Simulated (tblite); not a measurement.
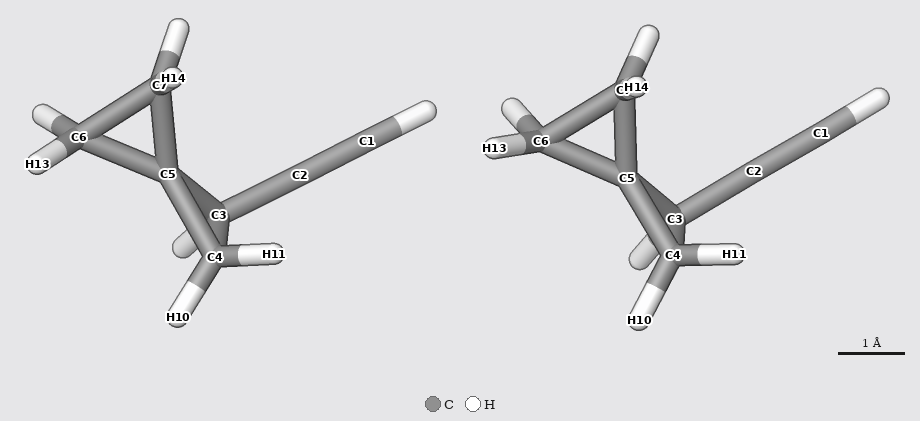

Two geometries of C7H8, drawn at one scale. One is the start of a relaxation, the other its converged end. A stick model, seen at a tilt.

The calculation used GFN2-xTB geometry optimisation, gas phase (tblite). 

> Which one is relaxed?

The left one is the relaxed one. The largest move after the best rigid fit is that of an H atom, 0.24 Å. Largest moves by element: H 0.24 Å, C 0.15 Å. Near-neighbour distances that change, for instance: C–C 1.403 → 1.475 Å, C–C 1.424 → 1.478 Å, C–H 1.132 → 1.080 Å, C–C 1.446 → 1.489 Å. Bond angles that change, for instance: C–C–H 109.1° → 118.1°, C–C–H 127.5° → 118.5°, C–C–H 111.6° → 118.2°. Over 53 geometry steps the energy falls by 61.9 kJ/mol. Cost: 0.25 s on 1 thread of Arm Neoverse V1 (shared host).
